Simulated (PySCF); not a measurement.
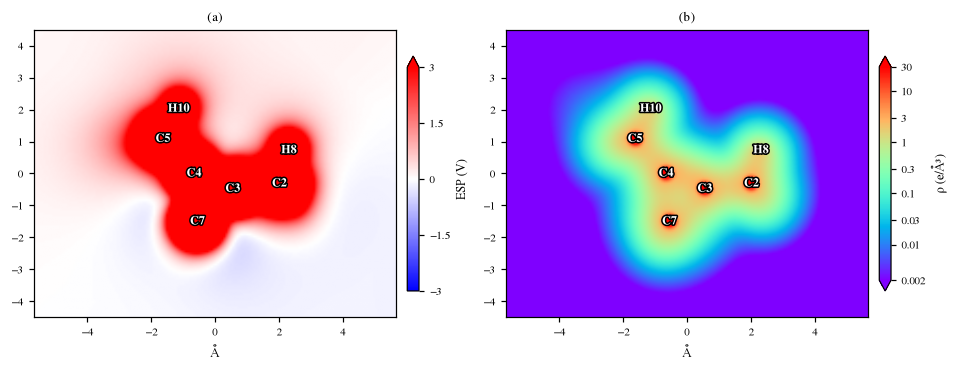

C$_{5}$H$_{9}$FSi (SMILES FCC1=C(C[SiH3])C1). (a) electrostatic potential; (b) electron density on the plane of atoms C3, C7 and C4.

Geometry: GFN2-xTB.

The calculation used PBE0/pcSseg-1, SCF density, gas phase, non-relativistic (PySCF 2.14.0).

| atom | x (Å) | y (Å) | z (Å) |
| --- | --- | --- | --- |
| F | -2.5335 | -1.4783 | -1.1068 |
| C | -2.4419 | -0.9106 | 0.1537 |
| C | -1.3152 | 0.0266 | 0.2341 |
| C | -0.1195 | 0.3590 | 0.6351 |
| C | 1.1349 | 0.1118 | 1.3277 |
| Si | 2.5274 | -0.2842 | 0.0664 |
| C | -0.8293 | 1.3781 | -0.2147 |
| H | -2.3195 | -1.7425 | 0.8574 |
| H | -3.3981 | -0.4001 | 0.3248 |
| H | 1.0209 | -0.7182 | 2.0272 |
| H | 1.4188 | 0.9994 | 1.8964 |
| H | 2.2087 | -1.5423 | -0.6048 |
| H | 2.6208 | 0.8126 | -0.8952 |
| H | 3.7767 | -0.4009 | 0.8214 |
| H | -0.5282 | 1.5235 | -1.2468 |
| H | -1.2306 | 2.2751 | 0.2478 |

Q: What do the fields say about this system?

A:
- Atoms in the plane: C and H.
- C–C (1.30 Å): ρ at the midpoint is about 2.2 e/Å³.
- C–H (1.10 Å): ρ is about 2.1 e/Å³ halfway.
- C–C (1.45 Å): ρ at the midpoint is about 1.8 e/Å³.
- C–C (1.50 Å): ρ is about 1.6 e/Å³ halfway.
- Outside the dense part of the molecule the potential is most negative (−0.4 V) near C7.

The PBE0/pcSseg-1 NMR shielding run behind this (16 atoms in its input) took 57 s (wall time) on one thread of Arm Neoverse N1, with a peak memory of 0.77 GiB. The host was shared with other jobs.
